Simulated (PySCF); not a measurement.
# C4H5F3S: NMR shifts and electronic excitations in gas and solvents

Aim: compute the NMR shifts and electronic excitations of C4H5F3S (`FC(F)(F)SC1CC1`), and see what a dielectric continuum does where one was used.

Programs: PySCF 2.14.0, with density-fitted response routines of our own. Each step states its level of theory. These are calculated values for one molecule, in the gas phase or a continuum, unless marked as measured. Atoms count from 0, in the outputs and in this text.

## Step 1: The molecule as given

13 atoms, charge 0, multiplicity 1; geometry from: GFN2-xTB. The atoms were then displaced at random by about 0.01 Å, so the start is not that level's minimum.

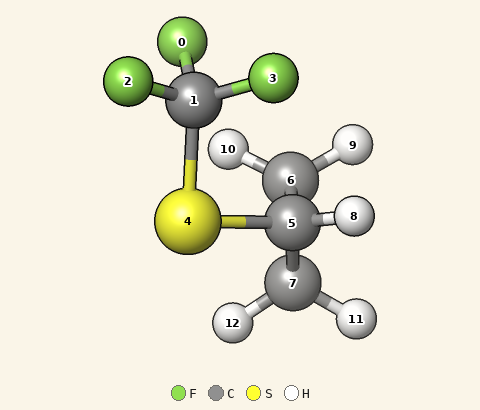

As it starts; fluorine green, carbon grey, sulfur yellow, hydrogen white, atoms numbered.

## Step 2: Geometry optimisation at PBE0-D3(BJ)/def2-SVP

Job settings and geometry (Å):

```
{"job": {"xc": "PBE0", "basis": "def2-SVP", "d3": "d3bj", "grid": 1, "shake": 0.01, "kind": "geom"}, "charge": 0, "multiplicity": 1}
F      1.971620    -1.018610     0.698810
C      2.159090     0.084530    -0.062980
F      3.366860    -0.013800    -0.576840
F      2.183370     1.140720     0.763320
S      0.925110     0.253130    -1.399940
C     -0.501620     0.555490    -0.330970
C     -1.107820    -0.609490     0.391170
C     -1.800420     0.007300    -0.785960
H     -0.461900     1.528810     0.160430
H     -1.501490    -0.427470     1.393990
H     -0.677130    -1.583890     0.276420
H     -2.686000     0.610910    -0.609310
H     -1.863860    -0.544530    -1.714380
```

Launch:

```bash
$ OMP_NUM_THREADS=1 python probes_run.py task.json out
```

This one command runs all jobs of the session in turn.

What it wrote:

```text
step   0  E = -852.06555448  max force = 0.017843
step   1  E = -852.06788000  max force = 0.005315
step   2  E = -852.06818831  max force = 0.003243
step   3  E = -852.06827844  max force = 0.001539
step   4  E = -852.06829591  max force = 0.000271
step   5  E = -852.06829793  max force = 0.000301
optimisation converged
```

It took 56 s on 1 thread of Intel Xeon Platinum 8488C, shared host; peak memory 0.56 GiB.

The steps of the relaxation:

```
step  energy from step 0 (eV)  largest force component (eV/Å)
   0                   0.0000                          0.9175
   1                  -0.0633                          0.2733
   2                  -0.0717                          0.1668
   3                  -0.0741                          0.0791
   4                  -0.0746                          0.0139
   5                  -0.0747                          0.0155
```

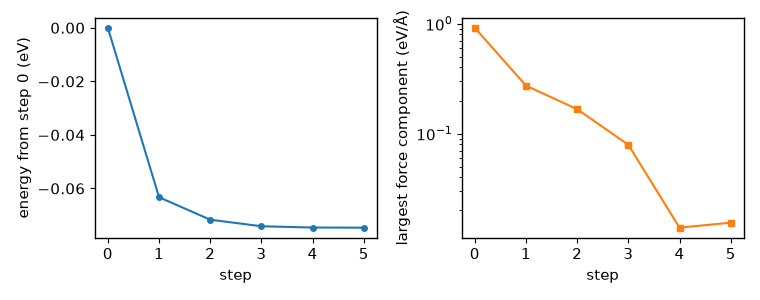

Energy and force, step by step.

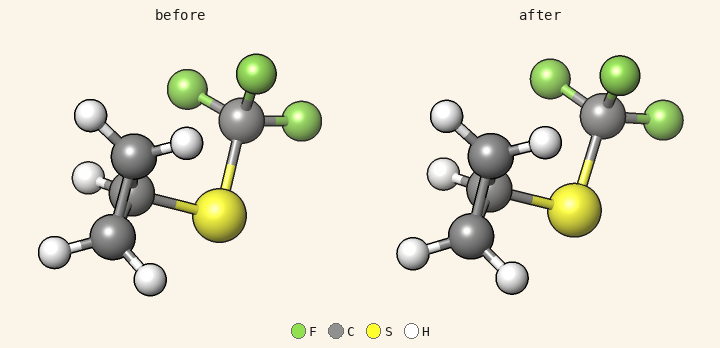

The geometry before (left) and after (right).

Distances of close pairs at the start and the end, largest changes first:

```
  bond  before (Å)  after (Å)  change (Å)
 S4–C5       1.808      1.783      -0.026
 C5–C7       1.481      1.504      +0.022
 F0–C1       1.354      1.333      -0.021
C6–H10       1.072      1.092      +0.021
 C1–S4       1.827      1.809      -0.018
 C1–F2       1.316      1.328      +0.012
C7–H12       1.082      1.093      +0.011
 C1–F3       1.341      1.332      -0.009
```

The final coordinates are the input of the step that follows.

```
                         at the end point                value
  point group (found at 0.08 Å tolerance)                   C1
rotational constants (GHz, main isotopes)  3.399, 1.167, 1.067
                        dipole moment (D)                 2.33
```

## Step 3: Shielding tensors: PBE0/pcSseg-1 in acetone

Job settings and geometry (Å):

```
{"job": {"kind": "nmr", "xc": "PBE0", "basis": "pcSseg-1", "solvent": "acetone", "pop": true}, "charge": 0, "multiplicity": 1}
F      1.942072    -1.126899     0.611883
C      2.169518     0.014926    -0.037424
F      3.365023    -0.067623    -0.610442
F      2.207050     0.978094     0.881579
S      0.946573     0.347354    -1.328389
C     -0.485748     0.591400    -0.295550
C     -1.144484    -0.579220     0.377890
C     -1.790938     0.050672    -0.810874
H     -0.507018     1.558019     0.216128
H     -1.571548    -0.399920     1.368044
H     -0.677005    -1.558026     0.251448
H     -2.675889     0.675300    -0.667607
H     -1.771751    -0.501512    -1.754183
```

Method: GIAO PBE0/pcSseg-1 NMR shielding, non-relativistic, IEF-PCM acetone.

What it wrote:

```text
coarse grid: 12328 points
cycle   1  E = -852.2564367743  dE =  1.353e+00  |g| = 8.941e-01  |ddm| = 3.251e+00
cycle   2  E = -852.0954782617  dE =  1.610e-01  |g| = 1.371e+00  |ddm| = 1.139e+00
cycle   3  E = -852.4009028211  dE = -3.054e-01  |g| = 3.808e-02  |ddm| = 6.838e-01
cycle   4  E = -852.4010793749  dE = -1.766e-04  |g| = 2.784e-02  |ddm| = 5.511e-02
cycle   5  E = -852.4012433608  dE = -1.640e-04  |g| = 5.426e-03  |ddm| = 2.339e-02
cycle   6  E = -852.4012498352  dE = -6.474e-06  |g| = 1.312e-03  |ddm| = 5.485e-03
final grid: 118256 points
cycle   7  E = -852.4695481961  dE = -4.206e-05  |g| = 8.462e-03  |ddm| = 2.644e-02
cycle   8  E = -852.4695398649  dE =  8.331e-06  |g| = 1.064e-02  |ddm| = 1.506e-02
cycle   9  E = -852.4695644929  dE = -2.463e-05  |g| = 5.419e-04  |ddm| = 8.055e-03
cycle  10  E = -852.4695645389  dE = -4.599e-08  |g| = 2.610e-04  |ddm| = 6.550e-04
cycle  11  E = -852.4695645511  dE = -1.225e-08  |g| = 4.550e-05  |ddm| = 1.969e-04
cycle  12  E = -852.4695645516  dE = -4.068e-10  |g| = 1.151e-05  |ddm| = 4.403e-05
converged SCF energy = -852.4695645516

GIAO shielding tensors (ppm)
atom      isotropic    diamagn.    paramagn.     s11        s22        s33       span
  0 F      232.181     476.493    -244.312    153.083    216.573    326.888    173.805
  1 C       44.849     245.211    -200.362     27.357     48.055     59.136     31.779
  2 F      238.372     468.664    -230.292    161.593    225.404    328.119    166.526
  3 F      232.181     475.698    -243.517    150.947    218.397    327.198    176.251
  4 S      366.262    1055.510    -689.248    161.451    309.634    627.702    466.251
  5 C      171.241     252.417     -81.176    139.171    153.303    221.249     82.078
  6 C      173.272     250.859     -77.586    135.322    176.324    208.171     72.849
  7 C      177.139     254.221     -77.082    145.180    176.140    210.098     64.917
  8 H       28.959      30.772      -1.813     20.971     27.150     38.756     17.785
  9 H       30.046      30.028       0.017     24.893     25.159     40.085     15.192
 10 H       30.295      30.403      -0.108     24.995     28.116     37.776     12.781
 11 H       30.108      29.419       0.688     24.097     25.494     40.732     16.636
 12 H       30.472      30.143       0.329     24.211     28.163     39.041     14.830
```

It took 24 s on 1 thread of Intel Xeon Platinum 8488C, shared host; peak memory 0.91 GiB.

Shifts follow as δ = σ(reference) − σ, with reference shieldings (ppm) from runs at the same level and on the same kind of geometry: ¹H TMS 31.24, ¹³C TMS 185.4, ¹⁹F CFCl3 180.4, ³³S CS2 495. The references are single molecules in the same continuum, so shifts against H2O, NH3, PH3, H3PO4 or CFCl3 are not on the usual liquid scales and can be off by tens of ppm. Atoms listed in one row are averaged.

```
     atoms                               environment  σ (ppm)  δ (ppm)
        C1                                CF3 carbon     44.8    140.6
        C5                three-membered-ring carbon    171.2     14.2
    C6, C7                three-membered-ring carbon    175.2     10.2
        H8  hydrogen on a three-membered-ring carbon    28.96     2.28
   H9, H11  hydrogen on a three-membered-ring carbon    30.08     1.16
  H10, H12  hydrogen on a three-membered-ring carbon    30.38     0.86
F0, F2, F3                 fluorine of an SCF3 group    234.2    -53.8
        S4                            sulfide sulfur      366      129
```

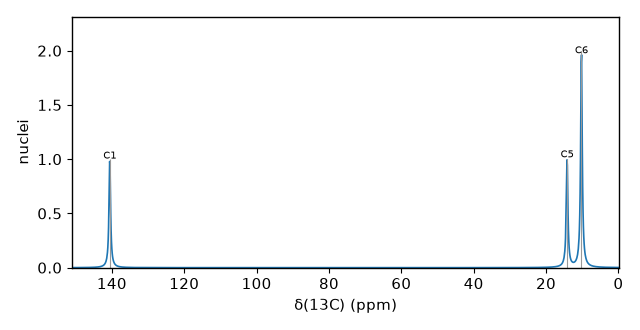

¹³C lines at the computed shifts, without couplings. Lines are broadened to a width of 0.52 ppm (Lorentzian).

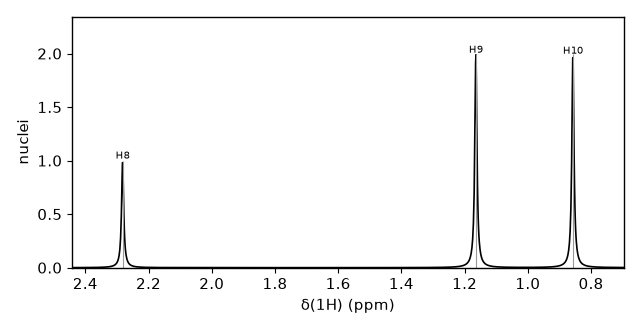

¹H lines at the computed shifts, without couplings. Lines are broadened to a width of 0.01 ppm (Lorentzian).

The run also stored atomic charges by several schemes (e):

```
     atoms  Mulliken    IAO  Hirshfeld  ESP fit
F0, F2, F3     -0.25  -0.27      -0.09    -0.13
        C1      0.69   0.70       0.24     0.36
        S4      0.04   0.12      -0.01    -0.19
        C5     -0.40  -0.25      -0.06     0.04
    C6, C7     -0.20  -0.28      -0.08    -0.32
```

Mulliken charges:

F0 -0.25; C1 0.69; F2 -0.25; F3 -0.26; S4 0.04; C5 -0.40; C6 -0.19; C7 -0.21; H8 0.19; H9 0.16; H10 0.16; H11 0.16; H12 0.16

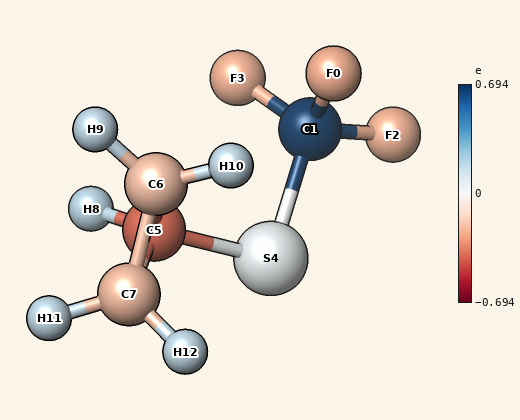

Mulliken charges, as colours on the atoms.

Mayer bond orders: F0–C1 1.00, C1–F2 1.01, C1–F3 1.00, C1–S4 1.01, S4–C5 0.98, C5–C6 0.91, C6–C7 0.98, C7–C5 0.93.

Ring of atoms C5, C6, C7: NICS(0) -43.5, NICS(1) -8.4, NICS(1)zz -22.3 ppm (means of both faces).

In rings of three or four atoms NICS is ruled by the nearby σ bonds, so it says little on aromaticity.

## Step 4: NMR shieldings: PBE0/pcSseg-1 in chloroform

The job, as its differences from that of step 3:

```diff
@@ -1,2 +1,2 @@
-{"job": {"kind": "nmr", "xc": "PBE0", "basis": "pcSseg-1", "solvent": "acetone", "pop": true}, "charge": 0, "multiplicity": 1}
+{"job": {"kind": "nmr", "xc": "PBE0", "basis": "pcSseg-1", "solvent": "chloroform", "pop": false}, "charge": 0, "multiplicity": 1}
 F      1.942072    -1.126899     0.611883
```

Level: GIAO PBE0/pcSseg-1 NMR shielding, non-relativistic, IEF-PCM chloroform.

What it wrote:

```text
coarse grid: 12328 points
cycle   1  E = -852.2551604021  dE =  1.354e+00  |g| = 8.959e-01  |ddm| = 3.251e+00
cycle   2  E = -852.0907494674  dE =  1.644e-01  |g| = 1.379e+00  |ddm| = 1.143e+00
cycle   3  E = -852.3999223002  dE = -3.092e-01  |g| = 3.896e-02  |ddm| = 6.943e-01
cycle   4  E = -852.4001128290  dE = -1.905e-04  |g| = 2.801e-02  |ddm| = 5.815e-02
cycle   5  E = -852.4002813692  dE = -1.685e-04  |g| = 5.874e-03  |ddm| = 2.433e-02
cycle   6  E = -852.4002889897  dE = -7.620e-06  |g| = 1.416e-03  |ddm| = 5.985e-03
final grid: 118256 points
cycle   7  E = -852.4685935733  dE = -4.221e-05  |g| = 8.381e-03  |ddm| = 2.649e-02
cycle   8  E = -852.4685852236  dE =  8.350e-06  |g| = 1.057e-02  |ddm| = 1.499e-02
cycle   9  E = -852.4686094864  dE = -2.426e-05  |g| = 5.381e-04  |ddm| = 8.113e-03
cycle  10  E = -852.4686095313  dE = -4.485e-08  |g| = 2.627e-04  |ddm| = 6.610e-04
cycle  11  E = -852.4686095438  dE = -1.249e-08  |g| = 4.754e-05  |ddm| = 2.021e-04
cycle  12  E = -852.4686095442  dE = -4.434e-10  |g| = 1.157e-05  |ddm| = 4.578e-05
converged SCF energy = -852.4686095442

GIAO shielding tensors (ppm)
atom      isotropic    diamagn.    paramagn.     s11        s22        s33       span
  0 F      231.705     476.450    -244.745    152.630    215.920    326.567    173.937
  1 C       44.913     245.139    -200.225     27.612     48.181     58.947     31.336
  2 F      237.860     468.592    -230.733    161.131    224.711    327.737    166.606
  3 F      231.756     475.656    -243.900    150.583    217.795    326.890    176.307
  4 S      365.773    1055.471    -689.699    160.724    311.327    625.267    464.543
  5 C      171.194     252.335     -81.141    139.235    153.306    221.040     81.805
  6 C      173.164     250.784     -77.620    135.278    176.081    208.133     72.855
  7 C      177.049     254.216     -77.167    145.184    175.897    210.065     64.881
  8 H       29.016      30.845      -1.828     21.036     27.235     38.778     17.743
  9 H       30.094      30.090       0.004     24.948     25.235     40.097     15.149
 10 H       30.294      30.398      -0.104     24.998     28.114     37.769     12.771
 11 H       30.167      29.504       0.664     24.161     25.589     40.753     16.592
 12 H       30.505      30.180       0.326     24.241     28.219     39.056     14.815
```

It took 21 s on 1 thread of Intel Xeon Platinum 8488C, shared host; peak memory 0.91 GiB.

This run: δ C1 140.3, C5 14.0, C6 10.1, F0 -54.2, H8 2.23, H9 1.12 ppm (means over like atoms).

[end of part 1 of 2]
